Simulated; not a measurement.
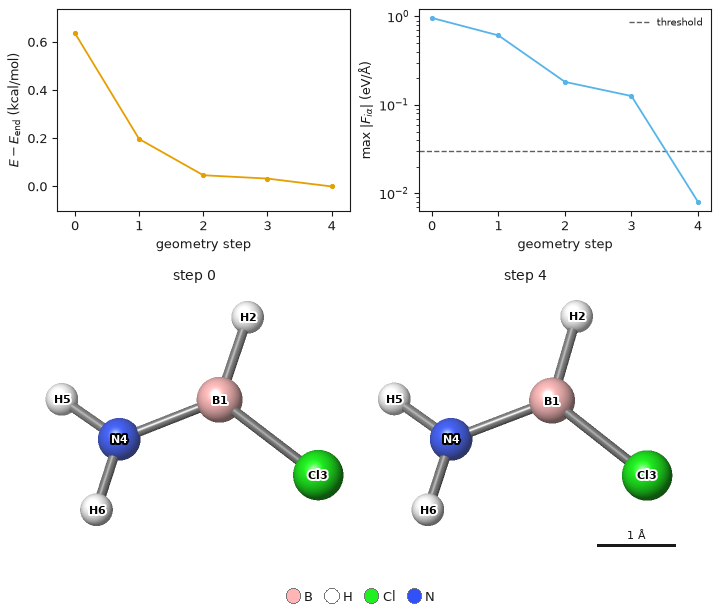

First and last geometry of a relaxation of BNH$_{3}$Cl, with the history of the run. The picture is a ball-and-stick view, seen at a tilt.

The run prepares an end point of a later path (reaction) calculation, from a guessed geometry.

Method: RKS PBE/def2-SVP.

Input file:
```yaml
crystal:
  periodic: [false, false, false]
  atoms:
    - { symbol: B, position_ang: [0.03329, -0.072572, 0.217121] }
    - { symbol: H, position_ang: [-0.013387, -0.462719, 1.346043] }
    - { symbol: Cl, position_ang: [1.685515, 0.418395, -0.384573] }
    - { symbol: "N", position_ang: [-1.067482, 0.017713, -0.628508] }
    - { symbol: H, position_ang: [-2.006109, -0.250871, -0.330873] }
    - { symbol: H, position_ang: [-1.009927, 0.350054, -1.59221] }
basis:
  gaussian: { orbitals: def2-SVP }
hamiltonian:
  xc: pbe
relax:
  f_tol: 0.03
  max_steps: 50
```

Command:
```bash
dft run input.yaml --threads 1 --pin off --max-ram 2048MiB --backend cpu --events-out ev --progress --plain --runs-dir out
```

Q: Did the run converge, and what did it change?

A: It converged. After 4 geometry steps the energy has fallen by 0.64 kcal/mol. Largest force component: 0.96 eV/Å at the start, 0.008 eV/Å at the end. H2 moves most after the best rigid fit: 0.031 Å. Largest moves by element: H 0.031 Å, Cl 0.029 Å, B 0.026 Å, N 0.012 Å. Near-neighbour distances that change, for instance: B1–Cl3 1.826 → 1.780 Å, B1–H2 1.195 → 1.213 Å, B1–N4 1.391 → 1.395 Å. Bond angles that change, for instance: H2–B1–Cl3 115.7° → 119.0°, H2–B1–N4 124.4° → 121.2°.

Cost: the PBE/def2-SVP relaxation behind this (6 atoms in its input) needed 8.2 s of wall time on one thread of Arm Neoverse V1, with a peak memory of 0.12 GiB. The host was shared, so the time is rough. The program was a development build.
